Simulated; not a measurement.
Molecular dynamics, with input and output: BSiH6OF (part 1 of 5)

The run: molecular dynamics of BSiH6OF. Method and program: RKS BHLYP/def2-SVP.

It belongs to a series of runs on one base structure; here: dynamics from the highest image of the converged band. Figures and captions count atoms from 1; the log counts them from 0 in places.

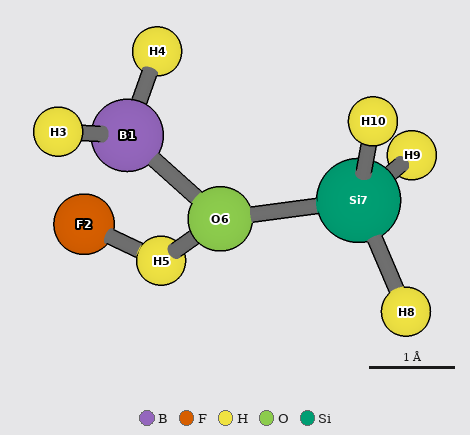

The input geometry (ball-and-stick view, seen at a tilt; atoms are numbered from 1 in the order of the input). Bond lengths as drawn: B–H 1.20 Å, B–O 1.51 Å, F–H 1.11 Å, H–O 1.25 Å, H–Si 1.47 to 1.48 Å and O–Si 1.68 Å.

## Input
```yaml
crystal:
  periodic: [false, false, false]
  atoms:
    - { symbol: B, position_ang: [-1.394911, 0.153663, -0.046456] }
    - { symbol: F, position_ang: [-1.713121, -1.430336, -0.107489] }
    - { symbol: H, position_ang: [-2.082819, 0.631878, 0.807652] }
    - { symbol: H, position_ang: [-1.412138, 0.588041, -1.164907] }
    - { symbol: H, position_ang: [-0.663512, -1.327682, 0.241133] }
    - { symbol: O, position_ang: [-0.027942, -0.26707, 0.429497] }
    - { symbol: Si, position_ang: [1.50326, 0.297905, 0.035335] }
    - { symbol: H, position_ang: [2.4581, -0.39877, 0.916565] }
    - { symbol: H, position_ang: [1.802098, -0.001412, -1.380853] }
    - { symbol: H, position_ang: [1.530986, 1.753685, 0.269423] }
basis:
  gaussian: { orbitals: def2-SVP }
hamiltonian:
  xc: { name: BHLYP }
md:
  timestep: 0.5
  n_steps: 200
  ensemble: nve
  temperature: 300.0
  initial_velocities: maxwell_boltzmann
  seed: 8907
```

Run on 2 threads of Arm Neoverse V2, 24 GiB of memory available, shared host.

Command:
```bash
dft run input.yaml --threads 2 --pin off --max-ram 3072MiB --backend cpu --events-out ev --progress --plain --runs-dir out
```

## Log
```
Engine: dft, aarch64-unknown-linux-gnu
Functional definition: BHLYP
  parameter a = 0.5
  exchange = (1 - a)*b88_x + a*exact_x
  correlation = lyp_c
946 factors; integrals over basis functions are off by at most 4.0e-4 eV
mean field evaluation 1: about -13405.0349 eV, gradient 3.7e1 eV
mean field evaluation 2: about -13404.7884 eV, gradient 3.9e1 eV
mean field evaluation 4: about -13407.3555 eV, gradient 1.9e0 eV
mean field evaluation 8: about -13407.4213 eV, gradient 6.4e-2 eV
mean field evaluation 16: about -13407.4214 eV, gradient 1.8e-5 eV
mean field -13407.42135852 eV, -492.7136470490 hartree, gradient 1.8e-5 eV, S^2 0.000000; 0 other end points of the search recorded, 0 dependent functions left out
the calculation of the forces begins
reference -13407.42153400 eV, -492.7136534977 hartree; 21, 21 occupied and 69, 69 virtual orbitals, 946 factors
md step     0: t =     0.00 fs  T =   300.0 K  F+E_penalty+E_count = -13407.42135852 eV  E_kin = 0.310224 eV  conserved = -13407.11113452 eV  (25 SCF iters)
these checks for a lower state are left out or cut short: starts, cluster_reference, orbital_swaps, neighbouring_geometries, increment
946 factors; integrals over basis functions are off by at most 4.1e-4 eV
mean field -13407.41549227 eV, -492.7134314682 hartree, gradient 2.6e-5 eV, S^2 0.000000; 0 other end points of the search recorded, 0 dependent functions left out
the calculation of the forces begins
reference -13407.41566782 eV, -492.7134379197 hartree; 21, 21 occupied and 69, 69 virtual orbitals, 946 factors
md step     1: t =     0.50 fs  T =   294.4 K  F+E_penalty+E_count = -13407.41549227 eV  E_kin = 0.304385 eV  conserved = -13407.11110751 eV  (31 SCF iters)
[... from here on the SCF iterations and repeated set-up lines of each step are left out, up to the last step ...]
md step     2: t =     1.00 fs  T =   278.1 K  F+E_penalty+E_count = -13407.39854891 eV  E_kin = 0.287590 eV  conserved = -13407.11095920 eV  (31 SCF iters)
md step     3: t =     1.50 fs  T =   253.6 K  F+E_penalty+E_count = -13407.37298559 eV  E_kin = 0.262278 eV  conserved = -13407.11070748 eV  (31 SCF iters)
md step     4: t =     2.00 fs  T =   224.8 K  F+E_penalty+E_count = -13407.34284130 eV  E_kin = 0.232440 eV  conserved = -13407.11040131 eV  (32 SCF iters)
md step     5: t =     2.50 fs  T =   196.2 K  F+E_penalty+E_count = -13407.31296055 eV  E_kin = 0.202848 eV  conserved = -13407.11011228 eV  (32 SCF iters)
md step     6: t =     3.00 fs  T =   172.1 K  F+E_penalty+E_count = -13407.28788370 eV  E_kin = 0.177969 eV  conserved = -13407.10991425 eV  (32 SCF iters)
md step     7: t =     3.50 fs  T =   155.6 K  F+E_penalty+E_count = -13407.27072234 eV  E_kin = 0.160868 eV  conserved = -13407.10985430 eV  (31 SCF iters)
md step     8: t =     4.00 fs  T =   147.5 K  F+E_penalty+E_count = -13407.26243052 eV  E_kin = 0.152494 eV  conserved = -13407.10993624 eV  (31 SCF iters)
md step     9: t =     4.50 fs  T =   146.6 K  F+E_penalty+E_count = -13407.26174692 eV  E_kin = 0.151628 eV  conserved = -13407.11011929 eV  (32 SCF iters)
md step    10: t =     5.00 fs  T =   150.4 K  F+E_penalty+E_count = -13407.26581332 eV  E_kin = 0.155477 eV  conserved = -13407.11033589 eV  (32 SCF iters)
md step    11: t =     5.50 fs  T =   155.4 K  F+E_penalty+E_count = -13407.27119344 eV  E_kin = 0.160673 eV  conserved = -13407.11052009 eV  (32 SCF iters)
md step    12: t =     6.00 fs  T =   158.9 K  F+E_penalty+E_count = -13407.27489589 eV  E_kin = 0.164268 eV  conserved = -13407.11062776 eV  (33 SCF iters)
md step    13: t =     6.50 fs  T =   159.0 K  F+E_penalty+E_count = -13407.27509588 eV  E_kin = 0.164455 eV  conserved = -13407.11064062 eV  (32 SCF iters)
md step    14: t =     7.00 fs  T =   155.6 K  F+E_penalty+E_count = -13407.27144841 eV  E_kin = 0.160884 eV  conserved = -13407.11056436 eV  (32 SCF iters)
md step    15: t =     7.50 fs  T =   149.5 K  F+E_penalty+E_count = -13407.26503370 eV  E_kin = 0.154614 eV  conserved = -13407.11042000 eV  (26 SCF iters)
md step    16: t =     8.00 fs  T =   143.0 K  F+E_penalty+E_count = -13407.25805775 eV  E_kin = 0.147823 eV  conserved = -13407.11023458 eV  (32 SCF iters)
md step    17: t =     8.50 fs  T =   138.7 K  F+E_penalty+E_count = -13407.25342789 eV  E_kin = 0.143389 eV  conserved = -13407.11003875 eV  (32 SCF iters)
md step    18: t =     9.00 fs  T =   139.6 K  F+E_penalty+E_count = -13407.25427228 eV  E_kin = 0.144408 eV  conserved = -13407.10986463 eV  (33 SCF iters)
md step    19: t =     9.50 fs  T =   148.6 K  F+E_penalty+E_count = -13407.26344471 eV  E_kin = 0.153701 eV  conserved = -13407.10974378 eV  (32 SCF iters)
md step    20: t =    10.00 fs  T =   167.6 K  F+E_penalty+E_count = -13407.28304049 eV  E_kin = 0.173336 eV  conserved = -13407.10970472 eV  (32 SCF iters)
md step    21: t =    10.50 fs  T =   197.5 K  F+E_penalty+E_count = -13407.31395991 eV  E_kin = 0.204189 eV  conserved = -13407.10977096 eV  (32 SCF iters)
md step    22: t =    11.00 fs  T =   237.5 K  F+E_penalty+E_count = -13407.35557877 eV  E_kin = 0.245627 eV  conserved = -13407.10995132 eV  (32 SCF iters)
md step    23: t =    11.50 fs  T =   285.7 K  F+E_penalty+E_count = -13407.40565643 eV  E_kin = 0.295431 eV  conserved = -13407.11022563 eV  (32 SCF iters)
md step    24: t =    12.00 fs  T =   338.6 K  F+E_penalty+E_count = -13407.46067557 eV  E_kin = 0.350144 eV  conserved = -13407.11053107 eV  (32 SCF iters)
md step    25: t =    12.50 fs  T =   392.6 K  F+E_penalty+E_count = -13407.51678515 eV  E_kin = 0.406019 eV  conserved = -13407.11076613 eV  (31 SCF iters)
md step    26: t =    13.00 fs  T =   445.2 K  F+E_penalty+E_count = -13407.57122967 eV  E_kin = 0.460390 eV  conserved = -13407.11084000 eV  (31 SCF iters)
md step    27: t =    13.50 fs  T =   495.8 K  F+E_penalty+E_count = -13407.62350830 eV  E_kin = 0.512743 eV  conserved = -13407.11076548 eV  (31 SCF iters)
md step    28: t =    14.00 fs  T =   545.7 K  F+E_penalty+E_count = -13407.67499837 eV  E_kin = 0.564289 eV  conserved = -13407.11070917 eV  (30 SCF iters)
md step    29: t =    14.50 fs  T =   595.3 K  F+E_penalty+E_count = -13407.72650992 eV  E_kin = 0.615629 eV  conserved = -13407.11088120 eV  (30 SCF iters)
md step    30: t =    15.00 fs  T =   642.3 K  F+E_penalty+E_count = -13407.77545010 eV  E_kin = 0.664142 eV  conserved = -13407.11130770 eV  (31 SCF iters)
md step    31: t =    15.50 fs  T =   680.7 K  F+E_penalty+E_count = -13407.81566179 eV  E_kin = 0.703909 eV  conserved = -13407.11175302 eV  (30 SCF iters)
md step    32: t =    16.00 fs  T =   705.0 K  F+E_penalty+E_count = -13407.84090790 eV  E_kin = 0.728997 eV  conserved = -13407.11191050 eV  (25 SCF iters)
md step    33: t =    16.50 fs  T =   713.3 K  F+E_penalty+E_count = -13407.84931186 eV  E_kin = 0.737658 eV  conserved = -13407.11165370 eV  (30 SCF iters)
md step    34: t =    17.00 fs  T =   709.9 K  F+E_penalty+E_count = -13407.84521704 eV  E_kin = 0.734116 eV  conserved = -13407.11110116 eV  (30 SCF iters)
md step    35: t =    17.50 fs  T =   703.0 K  F+E_penalty+E_count = -13407.83745448 eV  E_kin = 0.726953 eV  conserved = -13407.11050162 eV  (31 SCF iters)
md step    36: t =    18.00 fs  T =   701.6 K  F+E_penalty+E_count = -13407.83559996 eV  E_kin = 0.725514 eV  conserved = -13407.11008565 eV  (31 SCF iters)
md step    37: t =    18.50 fs  T =   712.1 K  F+E_penalty+E_count = -13407.84638838 eV  E_kin = 0.736402 eV  conserved = -13407.10998595 eV  (31 SCF iters)
md step    38: t =    19.00 fs  T =   736.3 K  F+E_penalty+E_count = -13407.87156878 eV  E_kin = 0.761342 eV  conserved = -13407.11022710 eV  (30 SCF iters)
md step    39: t =    19.50 fs  T =   770.4 K  F+E_penalty+E_count = -13407.90743202 eV  E_kin = 0.796678 eV  conserved = -13407.11075370 eV  (30 SCF iters)
md step    40: t =    20.00 fs  T =   806.7 K  F+E_penalty+E_count = -13407.94566773 eV  E_kin = 0.834216 eV  conserved = -13407.11145193 eV  (30 SCF iters)
md step    41: t =    20.50 fs  T =   834.7 K  F+E_penalty+E_count = -13407.97524855 eV  E_kin = 0.863102 eV  conserved = -13407.11214695 eV  (30 SCF iters)
md step    42: t =    21.00 fs  T =   844.0 K  F+E_penalty+E_count = -13407.98536839 eV  E_kin = 0.872783 eV  conserved = -13407.11258574 eV  (30 SCF iters)
md step    43: t =    21.50 fs  T =   828.8 K  F+E_penalty+E_count = -13407.96949847 eV  E_kin = 0.857008 eV  conserved = -13407.11249057 eV  (30 SCF iters)
md step    44: t =    22.00 fs  T =   790.9 K  F+E_penalty+E_count = -13407.92956156 eV  E_kin = 0.817812 eV  conserved = -13407.11174967 eV  (30 SCF iters)
md step    45: t =    22.50 fs  T =   741.4 K  F+E_penalty+E_count = -13407.87728075 eV  E_kin = 0.766620 eV  conserved = -13407.11066062 eV  (30 SCF iters)
md step    46: t =    23.00 fs  T =   695.8 K  F+E_penalty+E_count = -13407.82936421 eV  E_kin = 0.719478 eV  conserved = -13407.10988649 eV  (30 SCF iters)
md step    47: t =    23.50 fs  T =   665.1 K  F+E_penalty+E_count = -13407.79766105 eV  E_kin = 0.687747 eV  conserved = -13407.10991430 eV  (30 SCF iters)
md step    48: t =    24.00 fs  T =   649.4 K  F+E_penalty+E_count = -13407.78209889 eV  E_kin = 0.671537 eV  conserved = -13407.11056173 eV  (31 SCF iters)
md step    49: t =    24.50 fs  T =   640.2 K  F+E_penalty+E_count = -13407.77322622 eV  E_kin = 0.662029 eV  conserved = -13407.11119742 eV  (25 SCF iters)
md step    50: t =    25.00 fs  T =   628.6 K  F+E_penalty+E_count = -13407.76136242 eV  E_kin = 0.649997 eV  conserved = -13407.11136534 eV  (31 SCF iters)
md step    51: t =    25.50 fs  T =   611.7 K  F+E_penalty+E_count = -13407.74359741 eV  E_kin = 0.632544 eV  conserved = -13407.11105345 eV  (31 SCF iters)
md step    52: t =    26.00 fs  T =   593.6 K  F+E_penalty+E_count = -13407.72438901 eV  E_kin = 0.613870 eV  conserved = -13407.11051921 eV  (31 SCF iters)
md step    53: t =    26.50 fs  T =   582.0 K  F+E_penalty+E_count = -13407.71188437 eV  E_kin = 0.601846 eV  conserved = -13407.11003861 eV  (31 SCF iters)
md step    54: t =    27.00 fs  T =   583.9 K  F+E_penalty+E_count = -13407.71363393 eV  E_kin = 0.603842 eV  conserved = -13407.10979145 eV  (31 SCF iters)
md step    55: t =    27.50 fs  T =   603.2 K  F+E_penalty+E_count = -13407.73363451 eV  E_kin = 0.623781 eV  conserved = -13407.10985390 eV  (30 SCF iters)
md step    56: t =    28.00 fs  T =   639.0 K  F+E_penalty+E_count = -13407.77098758 eV  E_kin = 0.660764 eV  conserved = -13407.11022368 eV  (31 SCF iters)
md step    57: t =    28.50 fs  T =   685.7 K  F+E_penalty+E_count = -13407.81989781 eV  E_kin = 0.709070 eV  conserved = -13407.11082829 eV  (31 SCF iters)
md step    58: t =    29.00 fs  T =   734.4 K  F+E_penalty+E_count = -13407.87090287 eV  E_kin = 0.759396 eV  conserved = -13407.11150643 eV  (31 SCF iters)
md step    59: t =    29.50 fs  T =   775.1 K  F+E_penalty+E_count = -13407.91351920 eV  E_kin = 0.801519 eV  conserved = -13407.11200009 eV  (31 SCF iters)
md step    60: t =    30.00 fs  T =   801.0 K  F+E_penalty+E_count = -13407.94030816 eV  E_kin = 0.828293 eV  conserved = -13407.11201518 eV  (30 SCF iters)
md step    61: t =    30.50 fs  T =   812.2 K  F+E_penalty+E_count = -13407.95124694 eV  E_kin = 0.839828 eV  conserved = -13407.11141847 eV  (31 SCF iters)
md step    62: t =    31.00 fs  T =   817.1 K  F+E_penalty+E_count = -13407.95540024 eV  E_kin = 0.844915 eV  conserved = -13407.11048560 eV  (30 SCF iters)
md step    63: t =    31.50 fs  T =   828.4 K  F+E_penalty+E_count = -13407.96653248 eV  E_kin = 0.856667 eV  conserved = -13407.10986589 eV  (30 SCF iters)
md step    64: t =    32.00 fs  T =   854.4 K  F+E_penalty+E_count = -13407.99359878 eV  E_kin = 0.883535 eV  conserved = -13407.11006379 eV  (30 SCF iters)
md step    65: t =    32.50 fs  T =   892.2 K  F+E_penalty+E_count = -13408.03356309 eV  E_kin = 0.922631 eV  conserved = -13407.11093230 eV  (30 SCF iters)
md step    66: t =    33.00 fs  T =   929.9 K  F+E_penalty+E_count = -13408.07347081 eV  E_kin = 0.961625 eV  conserved = -13407.11184572 eV  (25 SCF iters)
md step    67: t =    33.50 fs  T =   954.6 K  F+E_penalty+E_count = -13408.09944259 eV  E_kin = 0.987143 eV  conserved = -13407.11229982 eV  (30 SCF iters)
md step    68: t =    34.00 fs  T =   959.4 K  F+E_penalty+E_count = -13408.10425610 eV  E_kin = 0.992047 eV  conserved = -13407.11220886 eV  (30 SCF iters)
md step    69: t =    34.50 fs  T =   945.0 K  F+E_penalty+E_count = -13408.08896455 eV  E_kin = 0.977193 eV  conserved = -13407.11177116 eV  (29 SCF iters)
md step    70: t =    35.00 fs  T =   917.6 K  F+E_penalty+E_count = -13408.06010388 eV  E_kin = 0.948864 eV  conserved = -13407.11123984 eV  (29 SCF iters)
md step    71: t =    35.50 fs  T =   884.8 K  F+E_penalty+E_count = -13408.02579995 eV  E_kin = 0.914994 eV  conserved = -13407.11080629 eV  (29 SCF iters)
md step    72: t =    36.00 fs  T =   853.0 K  F+E_penalty+E_count = -13407.99268073 eV  E_kin = 0.882097 eV  conserved = -13407.11058371 eV  (29 SCF iters)
md step    73: t =    36.50 fs  T =   825.3 K  F+E_penalty+E_count = -13407.96401373 eV  E_kin = 0.853396 eV  conserved = -13407.11061823 eV  (30 SCF iters)
md step    74: t =    37.00 fs  T =   800.8 K  F+E_penalty+E_count = -13407.93899898 eV  E_kin = 0.828118 eV  conserved = -13407.11088147 eV  (30 SCF iters)
md step    75: t =    37.50 fs  T =   775.7 K  F+E_penalty+E_count = -13407.91333976 eV  E_kin = 0.802097 eV  conserved = -13407.11124280 eV  (30 SCF iters)
md step    76: t =    38.00 fs  T =   744.7 K  F+E_penalty+E_count = -13407.88147853 eV  E_kin = 0.770028 eV  conserved = -13407.11145030 eV  (30 SCF iters)
md step    77: t =    38.50 fs  T =   705.4 K  F+E_penalty+E_count = -13407.84059686 eV  E_kin = 0.729389 eV  conserved = -13407.11120755 eV  (30 SCF iters)
md step    78: t =    39.00 fs  T =   662.0 K  F+E_penalty+E_count = -13407.79494954 eV  E_kin = 0.684527 eV  conserved = -13407.11042303 eV  (30 SCF iters)
md step    79: t =    39.50 fs  T =   626.0 K  F+E_penalty+E_count = -13407.75679944 eV  E_kin = 0.647324 eV  conserved = -13407.10947530 eV  (30 SCF iters)
md step    80: t =    40.00 fs  T =   610.5 K  F+E_penalty+E_count = -13407.74042744 eV  E_kin = 0.631353 eV  conserved = -13407.10907489 eV  (30 SCF iters)
md step    81: t =    40.50 fs  T =   621.0 K  F+E_penalty+E_count = -13407.75172005 eV  E_kin = 0.642117 eV  conserved = -13407.10960286 eV  (30 SCF iters)
md step    82: t =    41.00 fs  T =   649.9 K  F+E_penalty+E_count = -13407.78274128 eV  E_kin = 0.672064 eV  conserved = -13407.11067681 eV  (30 SCF iters)
md step    83: t =    41.50 fs  T =   682.4 K  F+E_penalty+E_count = -13407.81721297 eV  E_kin = 0.705649 eV  conserved = -13407.11156404 eV  (24 SCF iters)
md step    84: t =    42.00 fs  T =   705.4 K  F+E_penalty+E_count = -13407.84126657 eV  E_kin = 0.729415 eV  conserved = -13407.11185205 eV  (30 SCF iters)
md step    85: t =    42.50 fs  T =   714.0 K  F+E_penalty+E_count = -13407.84994723 eV  E_kin = 0.738341 eV  conserved = -13407.11160646 eV  (30 SCF iters)
md step    86: t =    43.00 fs  T =   711.3 K  F+E_penalty+E_count = -13407.84668713 eV  E_kin = 0.735576 eV  conserved = -13407.11111138 eV  (30 SCF iters)
md step    87: t =    43.50 fs  T =   704.5 K  F+E_penalty+E_count = -13407.83915177 eV  E_kin = 0.728531 eV  conserved = -13407.11062110 eV  (30 SCF iters)
md step    88: t =    44.00 fs  T =   701.0 K  F+E_penalty+E_count = -13407.83517622 eV  E_kin = 0.724889 eV  conserved = -13407.11028697 eV  (30 SCF iters)
md step    89: t =    44.50 fs  T =   705.9 K  F+E_penalty+E_count = -13407.84017337 eV  E_kin = 0.729993 eV  conserved = -13407.11018037 eV  (31 SCF iters)
md step    90: t =    45.00 fs  T =   720.9 K  F+E_penalty+E_count = -13407.85584568 eV  E_kin = 0.745519 eV  conserved = -13407.11032673 eV  (32 SCF iters)
md step    91: t =    45.50 fs  T =   743.8 K  F+E_penalty+E_count = -13407.87980526 eV  E_kin = 0.769112 eV  conserved = -13407.11069318 eV  (31 SCF iters)
md step    92: t =    46.00 fs  T =   768.9 K  F+E_penalty+E_count = -13407.90624572 eV  E_kin = 0.795097 eV  conserved = -13407.11114846 eV  (31 SCF iters)
md step    93: t =    46.50 fs  T =   789.8 K  F+E_penalty+E_count = -13407.92820721 eV  E_kin = 0.816767 eV  conserved = -13407.11143986 eV  (31 SCF iters)
md step    94: t =    47.00 fs  T =   802.8 K  F+E_penalty+E_count = -13407.94149434 eV  E_kin = 0.830181 eV  conserved = -13407.11131342 eV  (31 SCF iters)
md step    95: t =    47.50 fs  T =   809.9 K  F+E_penalty+E_count = -13407.94829119 eV  E_kin = 0.837506 eV  conserved = -13407.11078513 eV  (31 SCF iters)
md step    96: t =    48.00 fs  T =   818.3 K  F+E_penalty+E_count = -13407.95653685 eV  E_kin = 0.846225 eV  conserved = -13407.11031164 eV  (30 SCF iters)
md step    97: t =    48.50 fs  T =   834.2 K  F+E_penalty+E_count = -13407.97305910 eV  E_kin = 0.862598 eV  conserved = -13407.11046107 eV  (30 SCF iters)
md step    98: t =    49.00 fs  T =   855.1 K  F+E_penalty+E_count = -13407.99549428 eV  E_kin = 0.884217 eV  conserved = -13407.11127753 eV  (30 SCF iters)
md step    99: t =    49.50 fs  T =   869.9 K  F+E_penalty+E_count = -13408.01173576 eV  E_kin = 0.899552 eV  conserved = -13407.11218387 eV  (25 SCF iters)
md step   100: t =    50.00 fs  T =   866.1 K  F+E_penalty+E_count = -13408.00821267 eV  E_kin = 0.895638 eV  conserved = -13407.11257440 eV  (30 SCF iters)
md step   101: t =    50.50 fs  T =   838.0 K  F+E_penalty+E_count = -13407.97886556 eV  E_kin = 0.866570 eV  conserved = -13407.11229592 eV  (30 SCF iters)
md step   102: t =    51.00 fs  T =   789.3 K  F+E_penalty+E_count = -13407.92779223 eV  E_kin = 0.816207 eV  conserved = -13407.11158543 eV  (31 SCF iters)
md step   103: t =    51.50 fs  T =   730.3 K  F+E_penalty+E_count = -13407.86596344 eV  E_kin = 0.755181 eV  conserved = -13407.11078266 eV  (31 SCF iters)
md step   104: t =    52.00 fs  T =   673.0 K  F+E_penalty+E_count = -13407.80606707 eV  E_kin = 0.695925 eV  conserved = -13407.11014165 eV  (31 SCF iters)
md step   105: t =    52.50 fs  T =   627.2 K  F+E_penalty+E_count = -13407.75838419 eV  E_kin = 0.648582 eV  conserved = -13407.10980186 eV  (31 SCF iters)
md step   106: t =    53.00 fs  T =   598.2 K  F+E_penalty+E_count = -13407.72841704 eV  E_kin = 0.618604 eV  conserved = -13407.10981338 eV  (31 SCF iters)
md step   107: t =    53.50 fs  T =   585.9 K  F+E_penalty+E_count = -13407.71602272 eV  E_kin = 0.605870 eV  conserved = -13407.11015317 eV  (31 SCF iters)
md step   108: t =    54.00 fs  T =   585.2 K  F+E_penalty+E_count = -13407.71585735 eV  E_kin = 0.605149 eV  conserved = -13407.11070790 eV  (31 SCF iters)
md step   109: t =    54.50 fs  T =   588.1 K  F+E_penalty+E_count = -13407.71934533 eV  E_kin = 0.608100 eV  conserved = -13407.11124582 eV  (31 SCF iters)
md step   110: t =    55.00 fs  T =   587.0 K  F+E_penalty+E_count = -13407.71844375 eV  E_kin = 0.606992 eV  conserved = -13407.11145186 eV  (31 SCF iters)
md step   111: t =    55.50 fs  T =   579.6 K  F+E_penalty+E_count = -13407.71044762 eV  E_kin = 0.599336 eV  conserved = -13407.11111163 eV  (31 SCF iters)
md step   112: t =    56.00 fs  T =   571.0 K  F+E_penalty+E_count = -13407.70090766 eV  E_kin = 0.590506 eV  conserved = -13407.11040163 eV  (31 SCF iters)
```

Run time: the BHLYP/def2-SVP dynamics run behind this (10 atoms in its input) took 5.2 min of wall time on 2 threads of Arm Neoverse V2. The machine was shared, so the time is rough. The program was a development build.
